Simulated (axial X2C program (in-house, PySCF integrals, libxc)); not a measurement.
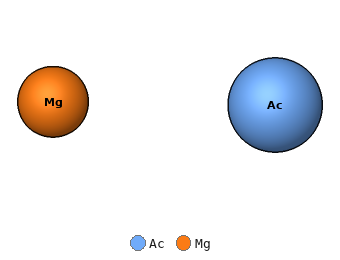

**Figure 1.** The molecule at the reference distance of 3.617 Å.

## Run report: AcMg, relativistic diatomic calculation

AcMg, single determinant with Ω = 1/2. The distance is the PBE0 minimum at charge 0. Computed at this level: expectation values, HF and Kohn-Sham, two-component X2C with atomic mean-field Coulomb and Gaunt terms, Ac dyall-cv3z, Mg dyall-cv3z (cores contracted) (axial X2C program (in-house, PySCF integrals, libxc)).

### Input
```
{"zs": [89, 12], "q": 0, "bas": ["dyall-cv3z", "dyall-cv3z"], "r0": 3.25, "levels": ["PBE0", "HF", "TPSSh", "PBE50", "r2SCAN"], "nst": 2}
```

The line is the task of a batch: nuclear charges, charge, bases, the levels to run, a first guess of the distance and further settings. This report covers the levels named above. The log is that of the reference distance, started from orbitals converged before.

Launched within a batch (the task file carries these settings):
```bash
python <driver script> task.json out
```

### The program's output
```
two-component X2C + atomic mean field  PBE0
basis functions 286  fitting functions 1249  grid points 5085
iter        total energy     max residual
   1     -25932.494831831     1.86e-06
   2     -25932.494831832     1.19e-06
converged
one-electron -35533.43609743  Coulomb 9945.16154169  exact exchange -116.49109109  xc functional -356.85891200  nuclear repulsion 156.25138547  atomic mean-field constant -27.12165848
```

### Expectation values by level of theory

| quantity | PBE0 | HF | TPSSh | PBE50 | r2SCAN |
| --- | --- | --- | --- | --- | --- |
| effective field for an electron dipole moment (GV/cm) | 0.272 | 11.8 | 2.12 | 2.72 | 5.17 |
| field gradient at the first nucleus (a.u.) | −2.83 | −3.44 | −2.89 | −2.87 | −3.06 |
| field gradient at the second nucleus (a.u.) | −0.0552 | −0.156 | −0.0583 | −0.0572 | −0.0791 |
| A∥/gI, first nucleus (MHz) | 494 | 257 | 549 | 361 | 357 |
| A∥/gI, second nucleus (MHz) | 50.6 | 175 | 24.2 | 58.0 | −3.55 |

Each column comes from one determinant, in a basis with contracted cores. The levels disagree widely: the effective field runs from 0.272 to 11.8 GV/cm, A∥/gI at the first nucleus runs from 257 to 549 MHz and A∥/gI at the second nucleus runs from −3.55 to 175 MHz. They may not all have settled in the same state, and these values aren't reliable properties of the molecule.

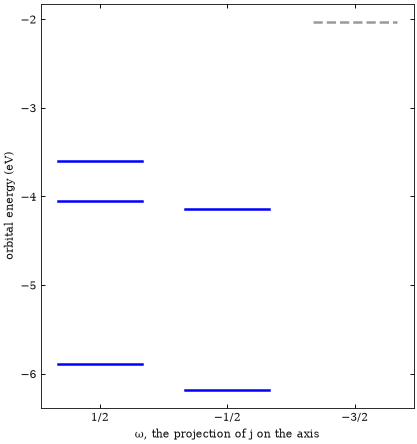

**Figure 2.** Orbital energies (PBE0) near the frontier at 3.62 Å, filled (solid) and empty (dashed). The highest filled spinor (1/2; 78 % Ac d, 14 % Mg p) lies at −3.60 eV, the lowest empty one (−3/2; 75 % Ac d, 20 % Mg p) at −2.03 eV.

### Summary

- outcome: converged; the levels of theory disagree widely
- hardware: 1 thread of Arm Neoverse V1, 24 GiB of memory available, shared host
- wall time: 15 s
- peak memory: 0.63 GiB
